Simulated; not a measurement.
# Metal on semiconductor: Si/CeO2/CoSi2, part 3 of 4

Wanted: barrier heights, local density of states and T(E) for Si/CeO2/CoSi2. The semiconductor is Si diamond(111), undoped, with its far face capped by hydrogen, and the metal is CoSi2 fluorite(111), with CeO2 fluorite(111) between them (whole trilayers). After relaxation the nearest pair at the metal is Si–O at 1.70 Å, along the normal. The common net has a side of 3.868 Å, which strains the semiconductor by +0.0 %, the layer between by +0.2 % and the metal by +2.1 %, against typed lattice constants near PBE's. The first steps treat the bulk crystals alone.

PBE DFT, plane waves, PAW files (the session's first sound run).

So far. Step 4 (Relaxation): The largest force component on a free atom ends at 0.0071 eV/Å. At one or more of this run's solves the program warned of density in the dipole ramp over its bound, where dipole, forces and levels can be off.

## (5) T(E) from the semiconductor into the metal, atomic planes in the barrier 9, gap between the electrodes 12.07 Å

This step: PBE DFT, plane waves, PAW files; ballistic transmission by layer matching between semi-infinite leads.

System of this step: Si/CeO2/CoSi2. The cell holds 57 atoms: 38 Si, 6 O, 3 Ce, 9 Co and 1 H. Cell: a = 3.868 Å, b = 3.868 Å, c = 96.484 Å, α = 90.0°, β = 90.0°, γ = 120.0°. Regions: left electrode, 20 atoms (20 Si); barrier, 9 atoms (6 O and 3 Ce); right electrode, 27 atoms (18 Si and 9 Co). Vacuum lies along c.

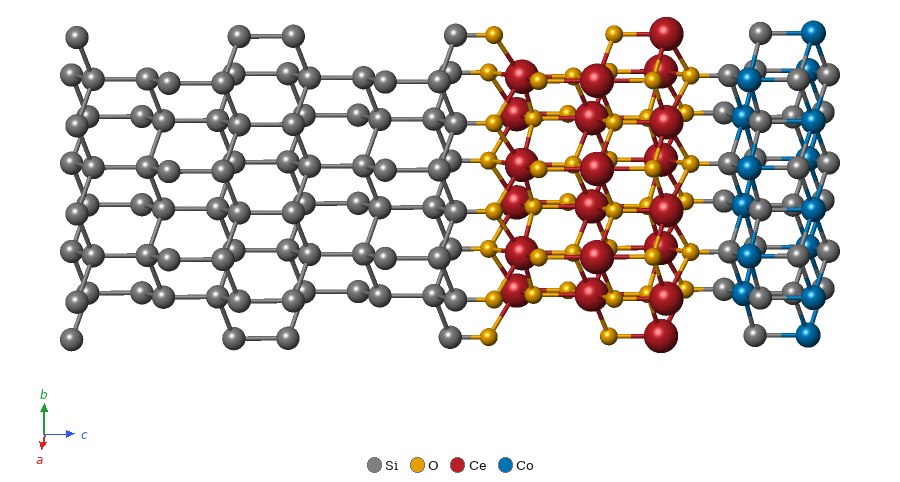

The cell of this step (silicon grey, oxygen orange, cerium red, cobalt blue, hydrogen green). Drawn is a stretch of 33 Å of the 68 Å that the atoms span along c, seen along the normal of the bc plane, with neighbouring cells across it.

The semiconductor is one lead and the metal the other. The lead's open channels mark its band edges against the Fermi level.

Contents of input.yaml:

```yaml
crystal:
  lattice:
    - [3.868, 0.0, 0.0]
    - [-1.934, 3.3497862618, 0.0]
    - [0.0, 0.0, 96.4840524025]
  atoms:
    - { symbol: Si, position: [0.66666667, 0.33333333, 0.1606483104] }
    - { symbol: Si, position: [0.0, 0.0, 0.168831098] }
    - { symbol: Si, position: [0.0, 0.0, 0.1933794606] }
    - { symbol: Si, position: [0.33333333, 0.66666667, 0.2015622482] }
    - { symbol: Si, position: [0.33333333, 0.66666667, 0.2261106108] }
    - { symbol: Si, position: [0.66666667, 0.33333333, 0.2342933984] }
    - { symbol: Si, position: [0.66666667, 0.33333333, 0.258841761] }
    - { symbol: Si, position: [0.0, 0.0, 0.2670245485] }
    - { symbol: Si, position: [0.0, 0.0, 0.2915729112] }
    - { symbol: Si, position: [0.33333333, 0.66666667, 0.2997556987] }
    - { symbol: Si, position: [0.33333333, 0.66666667, 0.3243040614] }
    - { symbol: Si, position: [0.66666667, 0.33333333, 0.3324868489] }
    - { symbol: Si, position: [0.66666667, 0.33333333, 0.3570352116] }
    - { symbol: Si, position: [0.0, 0.0, 0.3652179991] }
    - { symbol: Si, position: [0.0, 0.0, 0.3897663618] }
    - { symbol: Si, position: [0.33333333, 0.66666667, 0.3979491493] }
    - { symbol: Si, position: [0.33333333, 0.66666667, 0.422497512] }
    - { symbol: Si, position: [0.66666667, 0.33333333, 0.4306802995] }
    - { symbol: Si, position: [0.66666667, 0.33333333, 0.4551984714] }
    - { symbol: Si, position: [0.0, 0.0, 0.4634362644] }
    - { symbol: O, position: [0.0, 0.0, 0.480906683] }
    - { symbol: Ce, position: [0.33333333, 0.66666667, 0.4943679288] }
    - { symbol: O, position: [0.66666667, 0.33333333, 0.5004080264] }
    - { symbol: O, position: [0.33333333, 0.66666667, 0.5176724953] }
    - { symbol: Ce, position: [0.66666667, 0.33333333, 0.5268068146] }
    - { symbol: O, position: [0.0, 0.0, 0.5354162715] }
    - { symbol: O, position: [0.66666667, 0.33333333, 0.5522858561] }
    - { symbol: Ce, position: [0.0, 0.0, 0.5591096244] }
    - { symbol: O, position: [0.33333333, 0.66666667, 0.5708991326] }
    - { symbol: Si, position: [0.33333333, 0.66666667, 0.5885654405] }
    - { symbol: Co, position: [0.66666667, 0.33333333, 0.5959153418] }
    - { symbol: Si, position: [0.0, 0.0, 0.6018023243] }
    - { symbol: Si, position: [0.66666667, 0.33333333, 0.6182296347] }
    - { symbol: Co, position: [0.0, 0.0, 0.625834478] }
    - { symbol: Si, position: [0.33333333, 0.66666667, 0.6334393213] }
    - { symbol: Si, position: [0.0, 0.0, 0.6498666317] }
    - { symbol: Co, position: [0.33333333, 0.66666667, 0.657471475] }
    - { symbol: Si, position: [0.66666667, 0.33333333, 0.6650763183] }
    - { symbol: Si, position: [0.33333333, 0.66666667, 0.6815036287] }
    - { symbol: Co, position: [0.66666667, 0.33333333, 0.689108472] }
    - { symbol: Si, position: [0.0, 0.0, 0.6967133153] }
    - { symbol: Si, position: [0.66666667, 0.33333333, 0.7131406257] }
    - { symbol: Co, position: [0.0, 0.0, 0.720745469] }
    - { symbol: Si, position: [0.33333333, 0.66666667, 0.7283503123] }
    - { symbol: Si, position: [0.0, 0.0, 0.7447776227] }
    - { symbol: Co, position: [0.33333333, 0.66666667, 0.752382466] }
    - { symbol: Si, position: [0.66666667, 0.33333333, 0.7599873093] }
    - { symbol: Si, position: [0.33333333, 0.66666667, 0.7764146197] }
    - { symbol: Co, position: [0.66666667, 0.33333333, 0.784019463] }
    - { symbol: Si, position: [0.0, 0.0, 0.7916243063] }
    - { symbol: Si, position: [0.66666667, 0.33333333, 0.8080516167] }
    - { symbol: Co, position: [0.0, 0.0, 0.81565646] }
    - { symbol: Si, position: [0.33333333, 0.66666667, 0.8232613033] }
    - { symbol: Si, position: [0.0, 0.0, 0.8396886137] }
    - { symbol: Co, position: [0.33333333, 0.66666667, 0.847293457] }
    - { symbol: Si, position: [0.66666667, 0.33333333, 0.8548983003] }
    - { symbol: H, position: [0.66666667, 0.33333333, 0.1451016997] }
kpoints:
  mp_grid: { grid: [8, 8, 1] }
scf:
  occupations: { method: fermi_dirac, width: 0.1 }
  max_iter: 150
hamiltonian:
  xc: pbe
efield:
  axis: 3
  dipole_correction: true
output:
  transmission:
    kmesh: [12, 12]
    e_range: [-2.5, 2.5]
    de: 0.05
    leads: [[8, 10], [42, 45]]
  dos: { projected: true, e_range: [-6, 5], de: 0.05 }
  write_potential: true
  write_density: true
  volumetric_format: npy
```

Launch:

```bash
$ dft run input.yaml --threads 8 --pin off --max-ram 24576MiB --backend cpu --events-out ev --progress --plain --runs-dir out
```

Numbers of over 12 decimals in the logs are rounded to 6 here.

The log of the run:

```text
Ce: projections on atomic orbitals take those of the free atom [Kr 4d10] 4f1 5s2 5p6 5d1 6s2, of charge +0.00 (hamiltonian.pseudopotentials.projection_atoms); the dataset's partial waves leave at most 1.4e-5 of an orbital's norm unspanned inside its sphere
[...]
Crystal: 57 atoms, lattice volume = 1250.141 Å³
Basis set: ecut = 420 eV, 24659 PW (Γ)
Bands: 246, of which v1, the nominal top of the filled ones, is band 189 counted from 1 (188 counted from 0)
Symmetry: 6 space group operations
[...]
k-points: 10 of 64 (time reversal used)
[...]
SCF iter   1: F=—  HF=-93471.451885 eV  |F-HF|=—  |Δ(HF+E_count)|=         —  Δρ=4.91e-2  dr2=6.14e2  ethr=1.77e-3  p=-0.088 e·Å  D=-1.28e-2 V/Å  ΔV_dip=1.23 eV  dr2_dipole=1.83e2  V_vac-E_F(+/−)=4.87/3.63 eV  ⟨swp⟩=10.0  Hψ=13653  notcnv=0  defer=14
[...]
SCF iter  15: F=-93470.789523 eV  HF=-93470.789523 eV  |F-HF|=1.35e-7  |Δ(HF+E_count)|=   2.47e-8  Δρ=1.32e-6  dr2=7.44e-8  ethr=2.65e-11  p=-0.052 e·Å  D=-7.50e-3 V/Å  ΔV_dip=0.72 eV  dr2_dipole=3.30e-9  V_vac-E_F(+/−)=4.96/4.24 eV  ⟨swp⟩=19.2  Hψ=9351  notcnv=0
SCF 1 converged in 15 iterations: F = -93470.789523 eV  dr2 = 7.44e-8
[...]
transmission: 137 of 1311 steps passed
transmission: 265 of 1311 steps passed
[...]
transmission: 1311 of 1311 steps passed
WARN: The output density's exchange-correlation potential varies sharply where the density is thin. Do not read a vacuum level from v_tot or v_xc, or from such a field of the output density. On a cell that repeats whose density bears no net charge and no dipole along the vacuum's axis use v_es (v_loc + v_h of the components); under efield.dipole_correction with no amplitude use v_es + v_field, which holds any externa [...]
SCF converged after 15 iterations
Free energy (F): -93470.789523 eV
[...]
Internal energy: -93469.872499 eV  (E = F + TS)
E sigma→0 (E₀):  -93470.331011 eV
Entropy (-TS):   -0.917024 eV (-16.088 meV/atom)
Fermi energy:    5.698079 eV
Dipole field:    D = -0.007528 V/Å  (p = -0.052011 e·Å, saw-weighted, corrected)
Work function:   Φ+ = 4.9624 eV   Φ− = 4.2360 eV
[...]
--- Band table (eV; the first three rows and the last of 10) ---
  k-point 0: bands = [... 185 lower, 6.1178, 6.1384, 6.1573, 6.1658, 6.1891, 6.2137, 6.2330, 6.2330, ... 53 higher]
  k-point 1: bands = [... 185 lower, 6.0390, 6.0829, 6.0884, 6.0999, 6.1262, 6.1333, 6.1559, 6.1610, ... 53 higher]
  k-point 2: bands = [... 185 lower, 5.6030, 5.8258, 5.8975, 5.9053, 5.9413, 5.9922, 5.9949, 6.0204, ... 53 higher]
  k-point 9: bands = [... 185 lower, 5.0070, 5.1391, 5.2323, 5.2440, 5.2772, 5.2893, 5.7708, 5.8251, ... 53 higher]
--- Transmission ---
  basis      : 121 plane waves across, 69 finite elements along
  points     : 19, standing for a mesh of 12 x 12
  energies   : 101 from -2.500000 to 2.500000 eV about the Fermi level, 0.050000 eV apart; the leads are filled to 0.000000 eV, and channels, transmission and decay are at 0.000000 eV
  crystal 0  : Si2, at the sites [8, 10], period 3.1580 Å, over 31.58 Å; its Hamiltonian steps by up to 29.4 meV: too much for a lead, lay more layers or, if its atoms are ordered, name the step of that order
    offset         : up to 0.0000 Å between an atom of the period and one for which it stands
    channels       : 0.000000e0 a spin
    conductance    : none, the energies end too early or step too widely for 300 K: set another output.transmission.e_range or a lower de, or, where they end at an eighth of basis.ecutwfc, a higher one
    slowest decay  : 0.0962 /Å at (0.0000, 0.0000)
  crystal 1  : Si2Co1, at the sites [42, 45], period 3.0525 Å, over 25.44 Å; its Hamiltonian steps by up to 14.5 meV
[...]
channels       : 1.270833e0 a spin
[...]
slowest decay  : 0.0688 /Å at (0.4167, 0.0833)
  junction   : crystal 0 to crystal 1, 30.50 to 68.01 Å
    transmission   : 0.000000e0 a spin
[...]
```

The job ended after 4.6 min (8 threads of Arm Neoverse V2, shared host; peak memory 11 GiB).

Reading the cycles: dr2 is the Hartree energy of the density residual (eV), the measure of convergence; HF is the Harris–Foulkes estimate of the energy, which meets the free energy F at convergence.

This run has no spin polarisation, although Ce and Co can carry a moment.

Numbers from this step:

- free energy: -93470.7895 eV
- Fermi energy: 5.698 eV
- level to which the leads are filled: 0 eV from the Fermi level
- transmission at the Fermi level (a spin, zone mean): 0
- channels of the lower lead: 0
- channels of the upper lead: 1.271
- potential step in the lower lead: 29.4 meV
- potential step in the upper lead: 14.5 meV
- work function, upper face: 4.962 eV
- work function, lower face: 4.236 eV
- dipole moment: -0.05201 e·Å
- dipole field: -0.007528 V/Å

One spin. Table of transmission, zone mean by energy, zero at the Fermi level:

| energy (eV) | transmission, zone mean |
| --- | --- |
| -2.400 | 1.0e-4 |
| -2.200 | 3.0e-5 |
| -2.000 | 2.5e-5 |
| -1.800 | 1.9e-5 |
| -1.600 | 1.2e-5 |
| -1.400 | 5.9e-6 |
| -1.200 | 3.1e-6 |
| -1.000 | 1.8e-6 |
| -0.800 | 9.9e-7 |
| -0.600 | 4.2e-7 |
| -0.400 | 0 |
| -0.200 | 0 |
| 0.000 | 0 |
| 0.200 | 0 |
| 0.400 | 0.0352 |
| 0.600 | 0.0511 |
| 0.700 | 0.0175 |
| 0.800 | 2.5e-4 |
| 0.850 | 0.0381 |
| 1.000 | 4.1e-4 |
| 1.200 | 1.8e-4 |
| 1.400 | 2.2e-4 |
| 1.600 | 2.3e-4 |
| 1.800 | 1.3e-4 |
| 2.000 | 1.2e-4 |
| 2.200 | 4.4e-4 |
| 2.400 | 0.00406 |

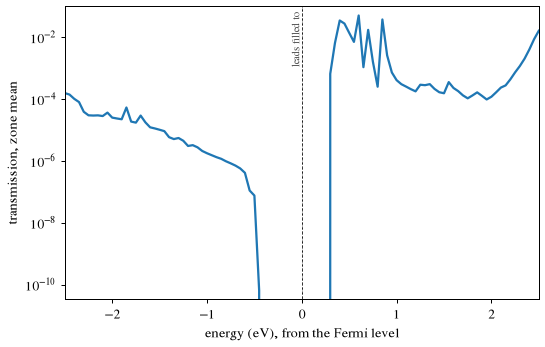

Transmission, zone mean, plotted against energy.

One spin. The open channels, zone mean by energy, zero at the Fermi level:

| energy (eV) | lower lead | upper lead |
| --- | --- | --- |
| -2.5000 | 1.72 | 1.40 |
| -2.2500 | 1.55 | 1.23 |
| -2.0000 | 1.47 | 1.55 |
| -1.7500 | 1.30 | 1.92 |
| -1.5000 | 0.854 | 1.90 |
| -1.2500 | 0.646 | 1.42 |
| -1.0000 | 0.312 | 1.63 |
| -0.7500 | 0.146 | 1.88 |
| -0.5000 | 0.0208 | 1.79 |
| -0.2500 | 0 | 1.62 |
| 0.0000 | 0 | 1.27 |
| 0.2500 | 0.0417 | 1.15 |
| 0.5000 | 0.292 | 0.986 |
| 0.7500 | 0.5 | 0.736 |
| 1.0000 | 0.833 | 0.597 |
| 1.2500 | 1.19 | 0.514 |
| 1.5000 | 1.57 | 0.715 |
| 1.7500 | 1.99 | 0.924 |
| 2.0000 | 2.28 | 1.22 |
| 2.2500 | 1.95 | 1.62 |
| 2.5000 | 1.87 | 1.83 |

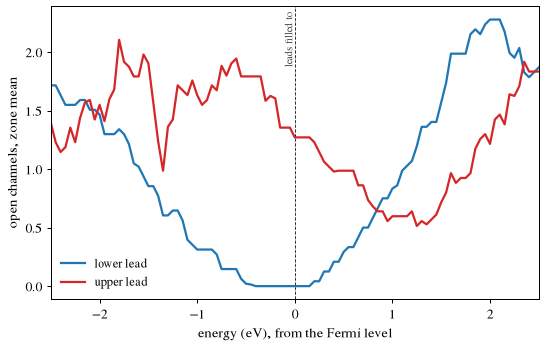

Open channels, zone mean, plotted against energy.

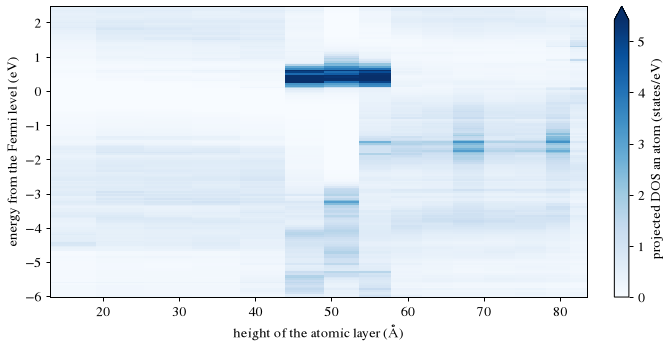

Projected DOS an atom over height of the atomic layer and energy from the Fermi level. Layers: H Si Si Si Si Si Si Si Si Si Si Si Si Si Si Si Si Si Si Si Si O Ce O O Ce O O Ce O Si Co Si Si Co Si Si Co Si Si Co Si Si Co Si Si Co Si Si Co Si Si Co Si Si Co Si; projections on atoms miss part of the total, and the computed bands can run out at the top of the range; a column is the mean of 4 neighbouring layers, the last of those left over.

The semiconductor's channels close between -0.45 and +0.20 eV. In the worse lead the potential repeats within 29 meV, which the program flags as too much for a lead, so the lead is short or a field runs through it.

(Part 3 of 4 ends here.)

[Logs are printed without paths, hosts, clocks, repeated set-up lines and the standing remarks that a program may print on its own settings, such as how far it seeks lower states.]

[Hosts, paths, dates, database ids (printed as entryN), source tags and the programs' standing remarks are cut or masked in the printed files.]
